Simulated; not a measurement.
## Run report: ZrTi3O8, single-point calculation

ZrTi3O8 (Cm, 12 atoms in the cell), computed with DFT PBE, scalar-relativistic, plane waves, PAW, no spin polarisation.

The structure was made by a generator, so it may or may not be a known phase.

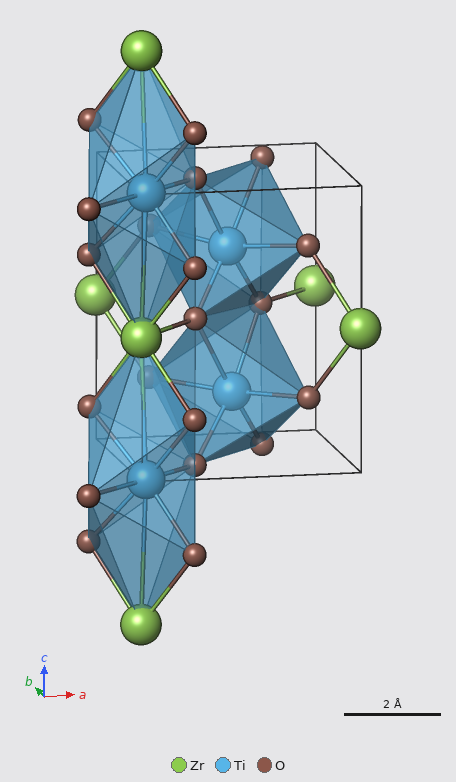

Figure 1. The input geometry (polyhedral view of the cell of the calculation, seen slightly off an axis; polyhedra are completed across the faces of the cell). An atom can appear more than once, as a periodic image.

Key numbers

| quantity | value |
| --- | --- |
| outcome | converged |
| space group (tolerance 0.01 Å) | Cm (8) |
| electrons treated | 96 |
| free energy | −16239.6673 eV |
| Fermi energy | 9.713 eV |
| gap on the k-point mesh | 2.22 eV |
| hardware | 4 threads of Arm Neoverse V1, 24 GiB of memory available, shared host |
| wall time | 18 s (CPU time 70 s) |
| peak memory | 0.71 GiB |

Input file
```yaml
crystal:
  lattice:
    - [3.3812198173, -3.2940695549, 0.0003125798]
    - [3.3812198173, 3.2940695549, 0.0003125798]
    - [-0.0364200559, 0.0, 6.1341901046]
  atoms:
    - { symbol: Zr, position: [0.9943860204, 0.9943860204, 0.5031214743] }
    - { symbol: Ti, position: [0.0221902553, 0.0221902553, 0.0036364515] }
    - { symbol: Ti, position: [0.4914872462, 0.4914872462, 0.7327228479] }
    - { symbol: Ti, position: [0.5165355261, 0.5165355261, 0.2219461919] }
    - { symbol: O, position: [0.3034746135, 0.3034746135, 0.0035216289] }
    - { symbol: O, position: [0.3058600602, 0.3058600602, 0.5135193715] }
    - { symbol: O, position: [0.7973152916, 0.1977608349, 0.7687073318] }
    - { symbol: O, position: [0.8007547275, 0.1976166707, 0.2387558085] }
    - { symbol: O, position: [0.6915217321, 0.6915217321, 0.0060993463] }
    - { symbol: O, position: [0.6811975728, 0.6811975728, 0.5005022013] }
    - { symbol: O, position: [0.1977608349, 0.7973152916, 0.7687073318] }
    - { symbol: O, position: [0.1976166707, 0.8007547275, 0.2387558085] }
basis:
  ecutwfc: 420
kpoints:
  mp_grid: { grid: [6, 6, 6] }
hamiltonian:
  xc: pbe
scf:
  occupations: { method: gaussian, width: 0.02 }
output:
  forces: false
  stress: false
  eigenvalues: true
  eigenstates:
    kpoints:
      - [0.0, 0.0, 0.0]
      - [0.010762757, 0.010762757, -0.000115929]
      - [-0.010762757, -0.010762757, 0.000115929]
      - [-0.010485349, 0.010485349, 0.0]
      - [0.010485349, -0.010485349, 0.0]
      - [9.95e-07, 9.95e-07, 0.019525734]
      - [-9.95e-07, -9.95e-07, -0.019525734]
      - [0.000196157, 0.01502468, -8.1974e-05]
      - [-0.000196157, -0.01502468, 8.1974e-05]
      - [0.007611122, 0.007611122, 0.013724805]
      - [-0.007611122, -0.007611122, -0.013724805]
      - [-0.007413558, 0.007414965, 0.013806779]
      - [0.007413558, -0.007414965, -0.013806779]
      - [0.000160736, 0.012268174, 0.011206256]
      - [-0.000160736, -0.012268174, -0.011206256]
      - [0.0, 0.5, 0.0]
      - [0.010762757, 0.510762757, -0.000115929]
      - [-0.010762757, 0.489237243, 0.000115929]
      - [-0.010485349, 0.510485349, 0.0]
      - [0.010485349, 0.489514651, 0.0]
      - [9.95e-07, 0.500000995, 0.019525734]
      - [-9.95e-07, 0.499999005, -0.019525734]
      - [0.000196157, 0.51502468, -8.1974e-05]
      - [-0.000196157, 0.48497532, 8.1974e-05]
      - [0.007611122, 0.507611122, 0.013724805]
      - [-0.007611122, 0.492388878, -0.013724805]
      - [-0.007413558, 0.507414965, 0.013806779]
      - [0.007413558, 0.492585035, -0.013806779]
      - [0.000160736, 0.512268174, 0.011206256]
      - [-0.000160736, 0.487731826, -0.011206256]
    e_range: [-3.72411, 3.72411]
checkpoint:
  read: start.run
  write: ck
  compress: false
  write_wavefunctions: false
  write_every: 100000
```

Launch command:
```bash
dft run input.yaml --threads 4 --pin off --max-ram 8192MiB --backend cpu --events-out ev --progress --plain --runs-dir out
```

Log
```
Warning: checkpoint.read: basis.xc_grid differs: saved 2, current 1 (points along each axis for each point of the dense box; where the key is left out runs that use forces, runs that use the stress, dielectric runs by a finite field, finite-displacement phonons, runs of phonons.displacement_patterns under a GGA or a meta-GGA, phonons by method: dfpt, dielectric runs by the response, runs on support functions, runs on PAW files under a meta-GGA or a hybrid on one, runs at kind: all_electron or under a hybrid on a GGA, runs under a text's formulas of a gradient, and runs on PAW files that evaluate rPW86 or Becke's exchange or LYP's correlation can take a finer level, which can go by the root key accuracy; a number is taken as typed: the saved number, typed, holds this deck to the state's level, where the deck is accepted there); the SCF iterates at this deck's level from the saved density; a trajectory continued from that state goes on on another energy surface; basis.xc_grid: 2, typed and accepted, keeps it on the saved one
Engine: dft, aarch64-unknown-linux-gnu
Pseudopotentials: kind: paw
Pseudopotential: Zr, paw, valence charge 12, recommended cutoff 420 eV (normal), Zr.paw
Pseudopotential: Ti, paw, valence charge 12, recommended cutoff 420 eV (normal), Ti.paw
Pseudopotential: O, paw, valence charge 6, recommended cutoff 420 eV (normal), O.paw
Functional definition: PBE
  parameter kappa = 0.804
  parameter beta = 0.06672455060314922
  exchange = pbe_x(kappa = kappa, mu = beta*pi^2/3)
  correlation = pbe_c(beta = beta)
Crystal: 12 atoms, lattice volume = 136.645 Å³
Basis set: ecut = 420 eV, 2653 PW (Γ)
Bands: 60, of which v1, the nominal top of the filled ones, is band 48 counted from 1 (47 counted from 0)
Symmetry: 2 space group operations
Space group: Cm (ITA 8), of the structure as read, at distance tolerance 5.2e-5 Å
k-points: 68 of 216 (time reversal used)
Non-local potential: Zr, projectors of the file, l = 0: 3, l = 1: 2, l = 2: 2, l = 3: 2
Non-local potential: Ti, projectors of the file, l = 0: 3, l = 1: 2, l = 2: 3, l = 3: 1
Non-local potential: O, projectors of the file, l = 0: 2, l = 1: 2, l = 2: 1
PAW form: soft (Blöchl's): semilocal exchange-correlation on the pseudo side does not see the compensation charge
PAW one-centre angular grid: Zr, 590 points (default); XC on 64 Gauss nodes
PAW one-centre angular grid: Ti, 590 points (default); XC on 64 Gauss nodes
PAW one-centre angular grid: O, 110 points (default); XC on 64 Gauss nodes
Initial density: read from a saved state, or passed on in memory by an earlier SCF of this step, an earlier step, the calling program or the single point that the run made first
Initial wavefunctions: pseudopotential atomic-orbital guess
Functional: x = pbe(κ = 0.804, μ = 0.2195149727645171), c = pbe(β = 0.06672455060314922)
iter 1 solved again at ethr=1.53e-8 eV; its pass at ethr=3.10e-3 eV (dr2=1.47e-5 eV) is discarded
SCF iter   1: F=—  HF=-16239.667267 eV  |F-HF|=—  |Δ(HF+E_count)|=         —  Δρ=9.05e-6  dr2=9.85e-8  ethr=1.53e-8  ⟨swp⟩=3.8  Hψ=27695  notcnv=0
preconditioner: auto → Resta (q_TF=auto, 2.572 Å⁻¹)  ε∞=6.5  [insulator: Δε(μ)=2.224 eV  Ē_g=11.384 eV  σ=0.020 eV  W_gap=1.00  n_scr=36 (ndim 8)  ℏωp=26.6 eV  f_vac=0.026  D(μ)=0.00/eV (n_scr^D=0)  ε∞_Penn≈6.5]
SCF iter   2: F=-16239.667267 eV  HF=-16239.667267 eV  |F-HF|=3.09e-8  |Δ(HF+E_count)|=   3.39e-8  Δρ=5.41e-6  dr2=3.82e-8  ethr=1.03e-10  ⟨swp⟩=5.1  Hψ=9707  notcnv=0
SCF 1 converged in 2 iterations: F = -16239.667267 eV  dr2 = 3.82e-8
  greatest PAW one-centre occupation: 0.999 electrons in one spin orbital (limit 2), on the Ti atom at site 1 (counted from 0), in its partial waves of l = 0
NSCF: frozen V_eff on 30 k-points
SCF converged after 2 iterations
Free energy (F): -16239.667267 eV
Harris-Foulkes:  -16239.667267 eV  (|F-HF|=3.09e-8)
Internal energy: -16239.667267 eV  (E = F + TS)
E sigma→0 (E₀):  -16239.667267 eV
Fermi energy:    9.713290 eV
--- Per-component energies (eV) ---
  E_band       = -753.985744
  E_kinetic    = 2551.458900
  E_local      = -6223.358287  (includes V_loc(G=0)·N_el)
  E_nonlocal   = 466.542644
  E_hartree    = 2315.079145
  E_xc         = -1048.744685
  E_vxc        = -1315.569664  (∫ρ·V_xc dr)
  E_paw        = -7351.457560  (= ΣΔE_a)
  E_vpaw       = -863.233401  (= ΣTr[D̂ρ^β])
  E_aug_tail   = 0.020160  (compensation charges beyond the density's cutoff)
  E_ewald      = -6949.207584
  E_smearing   = -0.000000  (= −TS)
  E_closure    = -0.000000  (closes the sum)
  Σ components = -16239.667267   (vs F -16239.667267, Δ=0.00e0)
--- Band table (eV; the first three rows and the last of 68) ---
  k-point 0: bands = ["-48.1641", "-48.1477", "-47.9858", "-39.2201", "-24.5788", "-24.5005", "-24.4385", "-24.4031", "-24.3714", "-24.3358", "-24.2552", "-24.2237", "-24.1920", "-17.5529", "-17.4224", "-17.3899", "-9.1467", "-8.2845", "-8.1122", "-7.9315", "-7.7456", "-7.6721", "-7.4191", "-7.3977", "3.2487", "3.6445", "4.0952", "4.3026", "4.6225", "4.9357", "4.9588", "5.1463", "5.1767", "5.3802", "5.5028", "5.9582", "6.0181", "6.2122", "6.2895", "6.6103", "6.6147", "6.7931", "7.1832", "7.5159", "7.7640", "7.9795", "7.9912", "8.6013", "11.0092", "11.2207", "11.2216", "11.4505", "11.6846", "11.6894", "11.9208", "12.3606", "12.4506", "12.8926", "13.1093", "13.4142"]
  k-point 1: bands = ["-48.1639", "-48.1477", "-47.9860", "-39.2202", "-24.5612", "-24.4984", "-24.4362", "-24.4024", "-24.3726", "-24.3365", "-24.2650", "-24.2339", "-24.1921", "-17.5609", "-17.4233", "-17.3899", "-9.0743", "-8.2570", "-8.0726", "-8.0147", "-7.7653", "-7.6518", "-7.4595", "-7.4170", "3.3475", "3.7102", "4.1657", "4.3471", "4.6397", "4.8550", "4.9034", "5.0427", "5.0754", "5.2955", "5.5507", "5.7386", "6.1984", "6.2031", "6.4369", "6.5331", "6.7557", "7.0648", "7.1808", "7.4777", "7.5142", "7.9038", "7.9143", "8.5644", "11.1134", "11.1231", "11.2364", "11.5005", "11.6864", "11.7064", "11.9072", "12.3368", "12.5158", "12.8767", "13.1084", "13.3601"]
  k-point 2: bands = ["-48.1634", "-48.1477", "-47.9865", "-39.2203", "-24.5181", "-24.4932", "-24.4316", "-24.4010", "-24.3753", "-24.3377", "-24.3037", "-24.2438", "-24.1921", "-17.5768", "-17.4250", "-17.3899", "-8.8750", "-8.3124", "-8.1143", "-7.9711", "-7.7795", "-7.6303", "-7.5626", "-7.4723", "3.6230", "3.8821", "4.3496", "4.3712", "4.4430", "4.7119", "4.8706", "4.8728", "5.0821", "5.2108", "5.2513", "5.7615", "6.1174", "6.5370", "6.5487", "6.8013", "6.8162", "6.9694", "7.2076", "7.3191", "7.5880", "7.7001", "7.7274", "8.4366", "10.9773", "11.2444", "11.3313", "11.4932", "11.7246", "11.8003", "11.9144", "12.2115", "12.6737", "12.6965", "13.1274", "13.3976"]
  k-point 67: bands = ["-48.1627", "-48.1480", "-47.9867", "-39.2200", "-24.4935", "-24.4833", "-24.4349", "-24.4055", "-24.3773", "-24.3385", "-24.3349", "-24.2446", "-24.1913", "-17.5814", "-17.4339", "-17.4027", "-8.3906", "-8.1666", "-8.1338", "-8.0168", "-7.9761", "-7.7219", "-7.7148", "-7.6050", "3.8417", "4.0052", "4.1577", "4.2006", "4.2141", "4.3420", "4.4483", "4.5473", "5.8041", "5.8394", "6.1516", "6.2496", "6.4490", "6.6963", "6.7157", "6.7472", "6.8202", "6.9020", "7.0474", "7.1702", "7.3528", "7.3794", "7.4692", "7.7096", "11.2861", "11.4072", "11.4881", "11.5679", "11.7507", "11.8564", "11.9208", "12.1339", "12.1579", "12.6335", "13.1290", "13.4979"]
```
